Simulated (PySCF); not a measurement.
## Run report: C5H4F2N2O, NMR shielding calculation

- system: C5H4F2N2O, SMILES FC(F)Oc1ccnnc1
- method: GIAO PBE0/pcSseg-1 NMR shielding, non-relativistic, gas phase (PySCF 2.14.0)

The geometry comes from this level: GFN2-xTB, MD frame at 1000 fs, 600 K. It belongs to a series of runs on one base structure; here: MD frame at 1000 fs, 600 K. Figures and captions count atoms from 1; the log counts them from 0 in places.

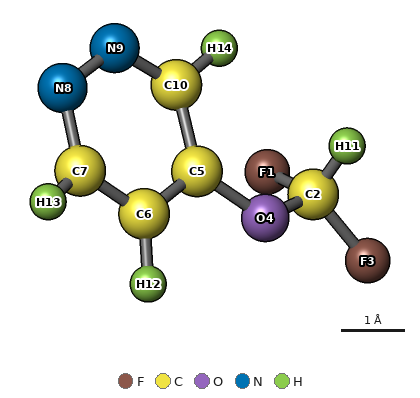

*The input geometry (ball-and-stick view, seen at a tilt; atoms are numbered from 1 in the order of the input).*

Bond lengths as drawn: C–C 1.36 to 1.45 Å, C–F 1.35 to 1.45 Å, C–H 1.02 to 1.13 Å, C–N 1.34 to 1.38 Å, C–O 1.29 to 1.42 Å and N–N 1.32 Å.

### Input file
```
{"job": {"kind": "nmr", "xc": "PBE0", "basis": "pcSseg-1", "pop": false}, "charge": 0, "multiplicity": 1}
F      1.759000    -1.158500    -0.909300
C      2.073000     0.066000    -0.438400
F      3.496600     0.234200    -0.633700
O      1.743900     0.160200     0.805300
C      0.462900    -0.155500     1.334400
C      0.396100    -0.256400     2.691700
C     -0.832000    -0.470200     3.266700
N     -2.012500    -0.646600     2.579600
N     -1.924700    -0.539500     1.271600
C     -0.771400    -0.398100     0.607400
H      1.552000     0.818700    -0.906100
H      1.336600    -0.276300     3.325000
H     -0.874500    -0.376600     4.284000
H     -0.749200    -0.303100    -0.506000
```

The first line tells a small driver script what to run in PySCF; the rest is the geometry in Å.

Hardware: 1 CPU thread, shared host.

Launched with:
```bash
OMP_NUM_THREADS=1 python <driver script> task.json out
```

### Output
```
coarse grid: 13296 points
cycle   1  E = -576.3727143182  dE =  1.879e+00  |g| = 8.762e-01  |ddm| = 3.685e+00
cycle   2  E = -576.2323516628  dE =  1.404e-01  |g| = 1.287e+00  |ddm| = 1.363e+00
cycle   3  E = -576.5034140462  dE = -2.711e-01  |g| = 1.504e-01  |ddm| = 8.532e-01
cycle   4  E = -576.5059482001  dE = -2.534e-03  |g| = 9.657e-02  |ddm| = 1.791e-01
cycle   5  E = -576.5080357274  dE = -2.088e-03  |g| = 2.023e-02  |ddm| = 1.116e-01
cycle   6  E = -576.5081125165  dE = -7.679e-05  |g| = 8.551e-03  |ddm| = 2.371e-02
cycle   7  E = -576.5081260966  dE = -1.358e-05  |g| = 1.691e-03  |ddm| = 6.509e-03
cycle   8  E = -576.5081267195  dE = -6.229e-07  |g| = 5.597e-04  |ddm| = 1.804e-03
final grid: 133928 points
cycle   9  E = -576.5886965114  dE = -4.452e-05  |g| = 1.048e-02  |ddm| = 3.435e-02
cycle  10  E = -576.5886780449  dE =  1.847e-05  |g| = 1.486e-02  |ddm| = 1.775e-02
cycle  11  E = -576.5887168676  dE = -3.882e-05  |g| = 1.471e-03  |ddm| = 1.037e-02
cycle  12  E = -576.5887172782  dE = -4.105e-07  |g| = 6.189e-04  |ddm| = 1.692e-03
cycle  13  E = -576.5887173528  dE = -7.467e-08  |g| = 1.957e-04  |ddm| = 6.862e-04
cycle  14  E = -576.5887173609  dE = -8.071e-09  |g| = 7.129e-05  |ddm| = 2.331e-04
cycle  15  E = -576.5887173619  dE = -9.707e-10  |g| = 1.606e-05  |ddm| = 6.002e-05
```

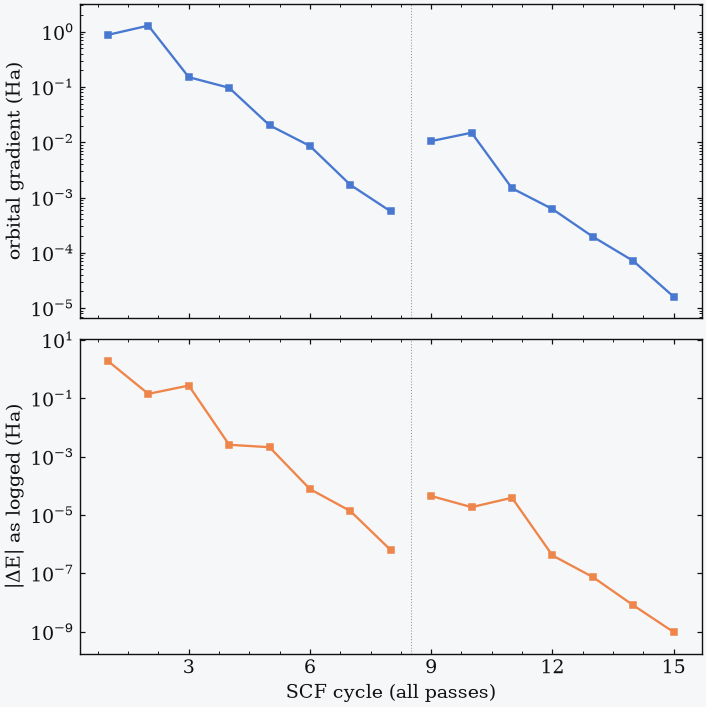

*Convergence of the self-consistent field: orbital gradient and size of the energy change against the SCF cycle. The dotted line marks the change from a coarse to the final integration grid.*

The first 8 cycles use a coarse grid, the final grid takes over at cycle 9, and the field converges after 15 cycles in all.

```
converged SCF energy = -576.5887173619

GIAO shielding tensors (ppm)
atom      isotropic    diamagn.    paramagn.     s11        s22        s33       span
  0 F      267.961     476.148    -208.186    195.601    267.859    340.423    144.822
  1 C       62.840     248.889    -186.049     38.736     61.395     88.389     49.654
  2 F      229.909     469.186    -239.278     94.694    208.700    386.332    291.639
  3 O      165.569     398.348    -232.778    141.502    153.750    201.456     59.955
  4 C       17.804     256.286    -238.482    -79.801     27.483    105.730    185.531
  5 C       64.047     254.840    -190.793    -34.202     61.547    164.796    198.998
  6 C       20.052     249.355    -229.304   -114.814     28.172    146.798    261.612
  7 N     -203.891     322.694    -526.584   -628.032   -223.479    239.839    867.871
  8 N     -234.409     323.463    -557.872   -698.112   -229.172    224.057    922.169
  9 C       38.773     253.351    -214.579    -67.357     41.699    141.976    209.333
 10 H       25.628      33.072      -7.443     22.784     24.720     29.381      6.597
 11 H       23.495      28.030      -4.535     19.340     22.774     28.372      9.031
 12 H       22.588      28.198      -5.610     17.423     21.226     29.115     11.692
 13 H       21.526      31.566     -10.040     17.440     18.633     28.505     11.065
```

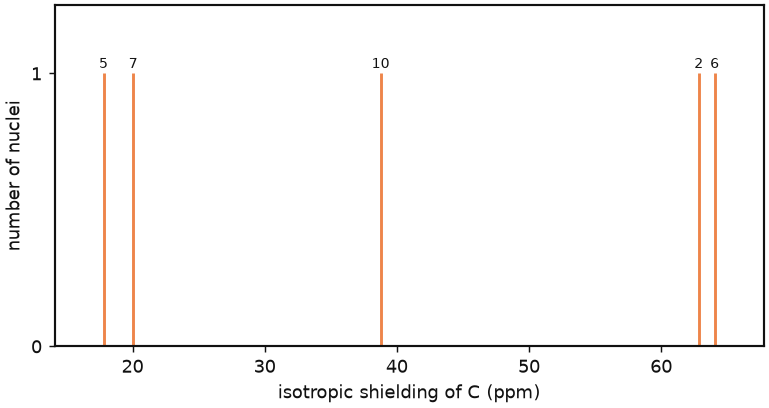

*Isotropic shieldings of the carbon nuclei in this fixed geometry, labelled by atom number; shielding grows to the right, so chemical shift grows to the left.*

The least shielded is C5 (17.8 ppm), the most shielded C6 (64.0 ppm).

### Summary

- outcome: converged
- total energy: −576.588717 hartree
- HOMO: −7.36 eV
- LUMO: −1.92 eV
- dipole moment: 2.19 D
- isotropic shielding, F: 229.9 to 268.0 ppm
- isotropic shielding, C: 17.8 to 64.0 ppm
- isotropic shielding, O: 165.6 ppm
- isotropic shielding, N: −234.4 to −203.9 ppm
- isotropic shielding, H: 21.5 to 25.6 ppm
- wall time: 81 s
- peak memory: 0.86 GiB

Hardware used: one thread of Intel Xeon at 2.5 GHz. The machine was shared with other jobs.
